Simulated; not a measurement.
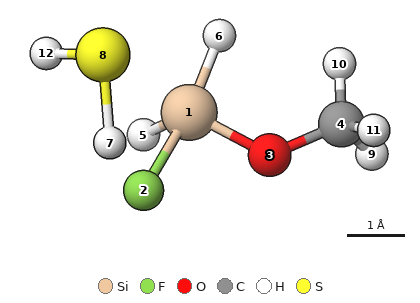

Figure 1. The starting structure (ball-and-stick view, seen at a tilt; atoms are numbered from 1 in the order of the input). Bond lengths as drawn: C–H 1.10 to 1.11 Å, C–O 1.40 Å, F–Si 1.88 Å, H–S 1.35 to 1.57 Å, H–Si 1.49 to 1.51 Å and O–Si 1.66 Å.

## CH7FOSSi: molecular dynamics (part 1 of 5)

CH7FOSSi, computed with RKS PBE0/def2-SVP.

It belongs to a series of runs on one base structure; here: dynamics from the highest image of the converged band. Figures and captions count atoms from 1; the log counts them from 0 in places.

Input
```yaml
crystal:
  periodic: [false, false, false]
  atoms:
    - { symbol: Si, position_ang: [0.147994, -0.520456, 0.404212] }
    - { symbol: F, position_ang: [0.608949, -1.662347, -1.018381] }
    - { symbol: O, position_ang: [-0.921826, 0.162456, -0.667877] }
    - { symbol: C, position_ang: [-1.593653, 1.375189, -0.481145] }
    - { symbol: H, position_ang: [-0.212283, -1.718416, 1.210569] }
    - { symbol: H, position_ang: [0.238198, 0.608252, 1.397642] }
    - { symbol: H, position_ang: [1.758855, -1.389735, -0.798695] }
    - { symbol: S, position_ang: [2.60266, -0.500772, 0.179475] }
    - { symbol: H, position_ang: [-2.673168, 1.195648, -0.344291] }
    - { symbol: H, position_ang: [-1.224795, 1.931527, 0.400547] }
    - { symbol: H, position_ang: [-1.463941, 2.010167, -1.372543] }
    - { symbol: H, position_ang: [2.733009, -1.491612, 1.090387] }
basis:
  gaussian: { orbitals: def2-SVP }
hamiltonian:
  xc: pbe0
md:
  timestep: 0.5
  n_steps: 132
  ensemble: nve
  temperature: 300.0
  initial_velocities: maxwell_boltzmann
  seed: 10577
```

Run as:
```bash
dft run input.yaml --threads 2 --pin off --max-ram 3072MiB --backend cpu --events-out ev --progress --plain --runs-dir out
```

What the program printed
```
Engine: dft, x86_64-unknown-linux-gnu
Functional definition: PBE0
  parameter a = 0.25
  parameter kappa = 0.804
  parameter beta = 0.06672455060314922
  exchange = (1 - a)*pbe_x(kappa = kappa, mu = beta*pi^2/3) + a*exact_x
  correlation = pbe_c(beta = beta)
1177 factors; integrals over basis functions are off by at most 3.4e-4 eV
mean field evaluation 1: about -24600.4755 eV, gradient 4.7e1 eV
mean field evaluation 2: about -24593.9723 eV, gradient 7.6e1 eV
mean field evaluation 4: about -24604.8064 eV, gradient 3.0e0 eV
mean field evaluation 8: about -24604.8397 eV, gradient 4.0e-2 eV
mean field -24604.83971818 eV, -904.2111818839 hartree, gradient 5.4e-5 eV, S^2 0.000000; 0 other end points of the search recorded, 0 dependent functions left out
the calculation of the forces begins
reference -24604.83974537 eV, -904.2111828829 hartree; 30, 30 occupied and 83, 83 virtual orbitals, 1177 factors
md step     0: t =     0.00 fs  T =   300.0 K  F+E_penalty+E_count = -24604.83971818 eV  E_kin = 0.387780 eV  conserved = -24604.45193819 eV  (26 SCF iters)
these checks for a lower state are left out or cut short: starts, cluster_reference, orbital_swaps, neighbouring_geometries, increment
1177 factors; integrals over basis functions are off by at most 3.4e-4 eV
mean field evaluation 16: about -24604.8084 eV, gradient 1.2e0 eV
mean field -24604.82873995 eV, -904.2107784411 hartree, gradient 1.1e-5 eV, S^2 0.000000; 0 other end points of the search recorded, 0 dependent functions left out
the calculation of the forces begins
reference -24604.82876718 eV, -904.2107794421 hartree; 30, 30 occupied and 83, 83 virtual orbitals, 1177 factors
md step     1: t =     0.50 fs  T =   291.6 K  F+E_penalty+E_count = -24604.82873995 eV  E_kin = 0.376937 eV  conserved = -24604.45180303 eV  (30 SCF iters)
[... from here on the SCF iterations and repeated set-up lines of each step are left out, up to the last step ...]
md step     2: t =     1.00 fs  T =   268.4 K  F+E_penalty+E_count = -24604.79823001 eV  E_kin = 0.346888 eV  conserved = -24604.45134230 eV  (29 SCF iters)
md step     3: t =     1.50 fs  T =   235.8 K  F+E_penalty+E_count = -24604.75553355 eV  E_kin = 0.304855 eV  conserved = -24604.45067820 eV  (30 SCF iters)
md step     4: t =     2.00 fs  T =   201.9 K  F+E_penalty+E_count = -24604.71106946 eV  E_kin = 0.261039 eV  conserved = -24604.45003075 eV  (29 SCF iters)
md step     5: t =     2.50 fs  T =   174.3 K  F+E_penalty+E_count = -24604.67493081 eV  E_kin = 0.225300 eV  conserved = -24604.44963069 eV  (31 SCF iters)
md step     6: t =     3.00 fs  T =   157.6 K  F+E_penalty+E_count = -24604.65335445 eV  E_kin = 0.203748 eV  conserved = -24604.44960603 eV  (31 SCF iters)
md step     7: t =     3.50 fs  T =   152.3 K  F+E_penalty+E_count = -24604.64677919 eV  E_kin = 0.196865 eV  conserved = -24604.44991374 eV  (31 SCF iters)
md step     8: t =     4.00 fs  T =   154.8 K  F+E_penalty+E_count = -24604.65046411 eV  E_kin = 0.200085 eV  conserved = -24604.45037925 eV  (31 SCF iters)
md step     9: t =     4.50 fs  T =   159.6 K  F+E_penalty+E_count = -24604.65711437 eV  E_kin = 0.206313 eV  conserved = -24604.45080138 eV  (31 SCF iters)
md step    10: t =     5.00 fs  T =   161.6 K  F+E_penalty+E_count = -24604.65998215 eV  E_kin = 0.208941 eV  conserved = -24604.45104093 eV  (31 SCF iters)
md step    11: t =     5.50 fs  T =   157.9 K  F+E_penalty+E_count = -24604.65509748 eV  E_kin = 0.204049 eV  conserved = -24604.45104820 eV  (30 SCF iters)
md step    12: t =     6.00 fs  T =   148.0 K  F+E_penalty+E_count = -24604.64213740 eV  E_kin = 0.191290 eV  conserved = -24604.45084717 eV  (31 SCF iters)
md step    13: t =     6.50 fs  T =   134.3 K  F+E_penalty+E_count = -24604.62411182 eV  E_kin = 0.173602 eV  conserved = -24604.45050968 eV  (31 SCF iters)
md step    14: t =     7.00 fs  T =   120.8 K  F+E_penalty+E_count = -24604.60623865 eV  E_kin = 0.156100 eV  conserved = -24604.45013855 eV  (31 SCF iters)
md step    15: t =     7.50 fs  T =   111.8 K  F+E_penalty+E_count = -24604.59431118 eV  E_kin = 0.144464 eV  conserved = -24604.44984756 eV  (31 SCF iters)
md step    16: t =     8.00 fs  T =   110.8 K  F+E_penalty+E_count = -24604.59288898 eV  E_kin = 0.143156 eV  conserved = -24604.44973278 eV  (30 SCF iters)
md step    17: t =     8.50 fs  T =   119.1 K  F+E_penalty+E_count = -24604.60378538 eV  E_kin = 0.153948 eV  conserved = -24604.44983778 eV  (27 SCF iters)
md step    18: t =     9.00 fs  T =   135.6 K  F+E_penalty+E_count = -24604.62538931 eV  E_kin = 0.175254 eV  conserved = -24604.45013510 eV  (31 SCF iters)
md step    19: t =     9.50 fs  T =   156.7 K  F+E_penalty+E_count = -24604.65310234 eV  E_kin = 0.202566 eV  conserved = -24604.45053587 eV  (31 SCF iters)
md step    20: t =    10.00 fs  T =   177.8 K  F+E_penalty+E_count = -24604.68071492 eV  E_kin = 0.229788 eV  conserved = -24604.45092676 eV  (30 SCF iters)
md step    21: t =    10.50 fs  T =   194.2 K  F+E_penalty+E_count = -24604.70218872 eV  E_kin = 0.250985 eV  conserved = -24604.45120362 eV  (30 SCF iters)
md step    22: t =    11.00 fs  T =   202.7 K  F+E_penalty+E_count = -24604.71331042 eV  E_kin = 0.262017 eV  conserved = -24604.45129327 eV  (30 SCF iters)
md step    23: t =    11.50 fs  T =   202.4 K  F+E_penalty+E_count = -24604.71284915 eV  E_kin = 0.261681 eV  conserved = -24604.45116838 eV  (30 SCF iters)
md step    24: t =    12.00 fs  T =   195.0 K  F+E_penalty+E_count = -24604.70295073 eV  E_kin = 0.252085 eV  conserved = -24604.45086569 eV  (31 SCF iters)
md step    25: t =    12.50 fs  T =   184.1 K  F+E_penalty+E_count = -24604.68850613 eV  E_kin = 0.238013 eV  conserved = -24604.45049268 eV  (31 SCF iters)
md step    26: t =    13.00 fs  T =   174.3 K  F+E_penalty+E_count = -24604.67543693 eV  E_kin = 0.225237 eV  conserved = -24604.45020021 eV  (31 SCF iters)
md step    27: t =    13.50 fs  T =   168.9 K  F+E_penalty+E_count = -24604.66838729 eV  E_kin = 0.218281 eV  conserved = -24604.45010649 eV  (31 SCF iters)
md step    28: t =    14.00 fs  T =   169.2 K  F+E_penalty+E_count = -24604.66890653 eV  E_kin = 0.218672 eV  conserved = -24604.45023471 eV  (30 SCF iters)
md step    29: t =    14.50 fs  T =   173.7 K  F+E_penalty+E_count = -24604.67506941 eV  E_kin = 0.224561 eV  conserved = -24604.45050809 eV  (30 SCF iters)
md step    30: t =    15.00 fs  T =   179.3 K  F+E_penalty+E_count = -24604.68260522 eV  E_kin = 0.231797 eV  conserved = -24604.45080838 eV  (31 SCF iters)
md step    31: t =    15.50 fs  T =   182.3 K  F+E_penalty+E_count = -24604.68671711 eV  E_kin = 0.235683 eV  conserved = -24604.45103457 eV  (30 SCF iters)
md step    32: t =    16.00 fs  T =   179.9 K  F+E_penalty+E_count = -24604.68369926 eV  E_kin = 0.232573 eV  conserved = -24604.45112669 eV  (30 SCF iters)
md step    33: t =    16.50 fs  T =   170.9 K  F+E_penalty+E_count = -24604.67196051 eV  E_kin = 0.220903 eV  conserved = -24604.45105706 eV  (30 SCF iters)
md step    34: t =    17.00 fs  T =   156.0 K  F+E_penalty+E_count = -24604.65248580 eV  E_kin = 0.201654 eV  conserved = -24604.45083136 eV  (30 SCF iters)
md step    35: t =    17.50 fs  T =   137.9 K  F+E_penalty+E_count = -24604.62873996 eV  E_kin = 0.178245 eV  conserved = -24604.45049542 eV  (26 SCF iters)
md step    36: t =    18.00 fs  T =   120.5 K  F+E_penalty+E_count = -24604.60591608 eV  E_kin = 0.155778 eV  conserved = -24604.45013817 eV  (30 SCF iters)
md step    37: t =    18.50 fs  T =   108.0 K  F+E_penalty+E_count = -24604.58952962 eV  E_kin = 0.139661 eV  conserved = -24604.44986876 eV  (31 SCF iters)
md step    38: t =    19.00 fs  T =   103.6 K  F+E_penalty+E_count = -24604.58372379 eV  E_kin = 0.133950 eV  conserved = -24604.44977395 eV  (31 SCF iters)
md step    39: t =    19.50 fs  T =   108.4 K  F+E_penalty+E_count = -24604.58994016 eV  E_kin = 0.140061 eV  conserved = -24604.44987928 eV  (31 SCF iters)
md step    40: t =    20.00 fs  T =   121.0 K  F+E_penalty+E_count = -24604.60652630 eV  E_kin = 0.156384 eV  conserved = -24604.45014220 eV  (31 SCF iters)
md step    41: t =    20.50 fs  T =   138.4 K  F+E_penalty+E_count = -24604.62939299 eV  E_kin = 0.178917 eV  conserved = -24604.45047628 eV  (31 SCF iters)
md step    42: t =    21.00 fs  T =   156.7 K  F+E_penalty+E_count = -24604.65336702 eV  E_kin = 0.202582 eV  conserved = -24604.45078498 eV  (31 SCF iters)
md step    43: t =    21.50 fs  T =   172.3 K  F+E_penalty+E_count = -24604.67372421 eV  E_kin = 0.222738 eV  conserved = -24604.45098585 eV  (31 SCF iters)
md step    44: t =    22.00 fs  T =   182.9 K  F+E_penalty+E_count = -24604.68750442 eV  E_kin = 0.236480 eV  conserved = -24604.45102477 eV  (31 SCF iters)
md step    45: t =    22.50 fs  T =   188.3 K  F+E_penalty+E_count = -24604.69434016 eV  E_kin = 0.243446 eV  conserved = -24604.45089395 eV  (31 SCF iters)
md step    46: t =    23.00 fs  T =   190.2 K  F+E_penalty+E_count = -24604.69651874 eV  E_kin = 0.245869 eV  conserved = -24604.45064978 eV  (31 SCF iters)
md step    47: t =    23.50 fs  T =   191.6 K  F+E_penalty+E_count = -24604.69804117 eV  E_kin = 0.247633 eV  conserved = -24604.45040863 eV  (31 SCF iters)
md step    48: t =    24.00 fs  T =   195.4 K  F+E_penalty+E_count = -24604.70280758 eV  E_kin = 0.252512 eV  conserved = -24604.45029588 eV  (30 SCF iters)
md step    49: t =    24.50 fs  T =   202.9 K  F+E_penalty+E_count = -24604.71270574 eV  E_kin = 0.262332 eV  conserved = -24604.45037357 eV  (31 SCF iters)
md step    50: t =    25.00 fs  T =   213.6 K  F+E_penalty+E_count = -24604.72668869 eV  E_kin = 0.276093 eV  conserved = -24604.45059616 eV  (31 SCF iters)
md step    51: t =    25.50 fs  T =   224.8 K  F+E_penalty+E_count = -24604.74143732 eV  E_kin = 0.290593 eV  conserved = -24604.45084440 eV  (31 SCF iters)
md step    52: t =    26.00 fs  T =   233.8 K  F+E_penalty+E_count = -24604.75314634 eV  E_kin = 0.302146 eV  conserved = -24604.45100009 eV  (27 SCF iters)
md step    53: t =    26.50 fs  T =   238.5 K  F+E_penalty+E_count = -24604.75933571 eV  E_kin = 0.308330 eV  conserved = -24604.45100569 eV  (30 SCF iters)
md step    54: t =    27.00 fs  T =   239.0 K  F+E_penalty+E_count = -24604.75979482 eV  E_kin = 0.308922 eV  conserved = -24604.45087313 eV  (29 SCF iters)
md step    55: t =    27.50 fs  T =   236.6 K  F+E_penalty+E_count = -24604.75646751 eV  E_kin = 0.305809 eV  conserved = -24604.45065872 eV  (30 SCF iters)
md step    56: t =    28.00 fs  T =   233.8 K  F+E_penalty+E_count = -24604.75262177 eV  E_kin = 0.302190 eV  conserved = -24604.45043139 eV  (31 SCF iters)
md step    57: t =    28.50 fs  T =   233.3 K  F+E_penalty+E_count = -24604.75177024 eV  E_kin = 0.301516 eV  conserved = -24604.45025473 eV  (31 SCF iters)
md step    58: t =    29.00 fs  T =   237.1 K  F+E_penalty+E_count = -24604.75663923 eV  E_kin = 0.306459 eV  conserved = -24604.45018060 eV  (31 SCF iters)
md step    59: t =    29.50 fs  T =   246.1 K  F+E_penalty+E_count = -24604.76833072 eV  E_kin = 0.318093 eV  conserved = -24604.45023728 eV  (31 SCF iters)
md step    60: t =    30.00 fs  T =   259.5 K  F+E_penalty+E_count = -24604.78585680 eV  E_kin = 0.335438 eV  conserved = -24604.45041882 eV  (31 SCF iters)
md step    61: t =    30.50 fs  T =   275.1 K  F+E_penalty+E_count = -24604.80625377 eV  E_kin = 0.355577 eV  conserved = -24604.45067654 eV  (31 SCF iters)
md step    62: t =    31.00 fs  T =   289.7 K  F+E_penalty+E_count = -24604.82536139 eV  E_kin = 0.374427 eV  conserved = -24604.45093451 eV  (31 SCF iters)
md step    63: t =    31.50 fs  T =   300.1 K  F+E_penalty+E_count = -24604.83903473 eV  E_kin = 0.387918 eV  conserved = -24604.45111676 eV  (31 SCF iters)
md step    64: t =    32.00 fs  T =   304.2 K  F+E_penalty+E_count = -24604.84437896 eV  E_kin = 0.393214 eV  conserved = -24604.45116483 eV  (30 SCF iters)
md step    65: t =    32.50 fs  T =   301.4 K  F+E_penalty+E_count = -24604.84069318 eV  E_kin = 0.389644 eV  conserved = -24604.45104884 eV  (31 SCF iters)
md step    66: t =    33.00 fs  T =   293.3 K  F+E_penalty+E_count = -24604.82995353 eV  E_kin = 0.379180 eV  conserved = -24604.45077331 eV  (31 SCF iters)
md step    67: t =    33.50 fs  T =   283.4 K  F+E_penalty+E_count = -24604.81669003 eV  E_kin = 0.366293 eV  conserved = -24604.45039715 eV  (31 SCF iters)
md step    68: t =    34.00 fs  T =   276.1 K  F+E_penalty+E_count = -24604.80698960 eV  E_kin = 0.356945 eV  conserved = -24604.45004468 eV  (31 SCF iters)
md step    69: t =    34.50 fs  T =   275.9 K  F+E_penalty+E_count = -24604.80652045 eV  E_kin = 0.356647 eV  conserved = -24604.44987356 eV  (31 SCF iters)
md step    70: t =    35.00 fs  T =   284.8 K  F+E_penalty+E_count = -24604.81812989 eV  E_kin = 0.368143 eV  conserved = -24604.44998659 eV  (27 SCF iters)
md step    71: t =    35.50 fs  T =   301.7 K  F+E_penalty+E_count = -24604.84032554 eV  E_kin = 0.389979 eV  conserved = -24604.45034652 eV  (31 SCF iters)
md step    72: t =    36.00 fs  T =   322.7 K  F+E_penalty+E_count = -24604.86784310 eV  E_kin = 0.417060 eV  conserved = -24604.45078266 eV  (31 SCF iters)
md step    73: t =    36.50 fs  T =   342.8 K  F+E_penalty+E_count = -24604.89416585 eV  E_kin = 0.443060 eV  conserved = -24604.45110542 eV  (30 SCF iters)
md step    74: t =    37.00 fs  T =   358.3 K  F+E_penalty+E_count = -24604.91434836 eV  E_kin = 0.463120 eV  conserved = -24604.45122877 eV  (31 SCF iters)
md step    75: t =    37.50 fs  T =   367.6 K  F+E_penalty+E_count = -24604.92637754 eV  E_kin = 0.475187 eV  conserved = -24604.45119012 eV  (29 SCF iters)
md step    76: t =    38.00 fs  T =   371.1 K  F+E_penalty+E_count = -24604.93075965 eV  E_kin = 0.479698 eV  conserved = -24604.45106163 eV  (31 SCF iters)
md step    77: t =    38.50 fs  T =   370.3 K  F+E_penalty+E_count = -24604.92951664 eV  E_kin = 0.478644 eV  conserved = -24604.45087283 eV  (30 SCF iters)
md step    78: t =    39.00 fs  T =   367.5 K  F+E_penalty+E_count = -24604.92567970 eV  E_kin = 0.475051 eV  conserved = -24604.45062905 eV  (30 SCF iters)
md step    79: t =    39.50 fs  T =   365.7 K  F+E_penalty+E_count = -24604.92308031 eV  E_kin = 0.472705 eV  conserved = -24604.45037537 eV  (31 SCF iters)
md step    80: t =    40.00 fs  T =   367.8 K  F+E_penalty+E_count = -24604.92559449 eV  E_kin = 0.475388 eV  conserved = -24604.45020684 eV  (31 SCF iters)
md step    81: t =    40.50 fs  T =   375.6 K  F+E_penalty+E_count = -24604.93573514 eV  E_kin = 0.485532 eV  conserved = -24604.45020282 eV  (30 SCF iters)
md step    82: t =    41.00 fs  T =   389.2 K  F+E_penalty+E_count = -24604.95349009 eV  E_kin = 0.503125 eV  conserved = -24604.45036536 eV  (31 SCF iters)
md step    83: t =    41.50 fs  T =   406.7 K  F+E_penalty+E_count = -24604.97628115 eV  E_kin = 0.525659 eV  conserved = -24604.45062189 eV  (31 SCF iters)
md step    84: t =    42.00 fs  T =   424.9 K  F+E_penalty+E_count = -24605.00004622 eV  E_kin = 0.549171 eV  conserved = -24604.45087502 eV  (31 SCF iters)
md step    85: t =    42.50 fs  T =   440.7 K  F+E_penalty+E_count = -24605.02073674 eV  E_kin = 0.569686 eV  conserved = -24604.45105025 eV  (30 SCF iters)
md step    86: t =    43.00 fs  T =   452.1 K  F+E_penalty+E_count = -24605.03551536 eV  E_kin = 0.584402 eV  conserved = -24604.45111287 eV  (30 SCF iters)
md step    87: t =    43.50 fs  T =   458.2 K  F+E_penalty+E_count = -24605.04336592 eV  E_kin = 0.592306 eV  conserved = -24604.45105968 eV  (31 SCF iters)
md step    88: t =    44.00 fs  T =   459.7 K  F+E_penalty+E_count = -24605.04516632 eV  E_kin = 0.594250 eV  conserved = -24604.45091673 eV  (28 SCF iters)
md step    89: t =    44.50 fs  T =   458.4 K  F+E_penalty+E_count = -24605.04328095 eV  E_kin = 0.592544 eV  conserved = -24604.45073717 eV  (31 SCF iters)
md step    90: t =    45.00 fs  T =   456.6 K  F+E_penalty+E_count = -24605.04072410 eV  E_kin = 0.590139 eV  conserved = -24604.45058537 eV  (29 SCF iters)
md step    91: t =    45.50 fs  T =   456.2 K  F+E_penalty+E_count = -24605.04017520 eV  E_kin = 0.589680 eV  conserved = -24604.45049517 eV  (29 SCF iters)
md step    92: t =    46.00 fs  T =   458.8 K  F+E_penalty+E_count = -24605.04343952 eV  E_kin = 0.592995 eV  conserved = -24604.45044493 eV  (30 SCF iters)
md step    93: t =    46.50 fs  T =   465.1 K  F+E_penalty+E_count = -24605.05165066 eV  E_kin = 0.601243 eV  conserved = -24604.45040746 eV  (29 SCF iters)
md step    94: t =    47.00 fs  T =   475.8 K  F+E_penalty+E_count = -24605.06549490 eV  E_kin = 0.615060 eV  conserved = -24604.45043538 eV  (30 SCF iters)
md step    95: t =    47.50 fs  T =   490.3 K  F+E_penalty+E_count = -24605.08436880 eV  E_kin = 0.633733 eV  conserved = -24604.45063562 eV  (29 SCF iters)
md step    96: t =    48.00 fs  T =   505.9 K  F+E_penalty+E_count = -24605.10492545 eV  E_kin = 0.653912 eV  conserved = -24604.45101330 eV  (31 SCF iters)
md step    97: t =    48.50 fs  T =   518.2 K  F+E_penalty+E_count = -24605.12119873 eV  E_kin = 0.669819 eV  conserved = -24604.45137928 eV  (31 SCF iters)
md step    98: t =    49.00 fs  T =   523.0 K  F+E_penalty+E_count = -24605.12746969 eV  E_kin = 0.675986 eV  conserved = -24604.45148417 eV  (29 SCF iters)
md step    99: t =    49.50 fs  T =   518.9 K  F+E_penalty+E_count = -24605.12199590 eV  E_kin = 0.670777 eV  conserved = -24604.45121889 eV  (29 SCF iters)
```

Run time: the PBE0/def2-SVP dynamics run behind this (12 atoms in its input) took 9.1 min on 2 threads of Intel Xeon Platinum 8259CL (Skylake/Cascade Lake), with a peak memory of 0.28 GiB. The host was shared, and the program was a development build.
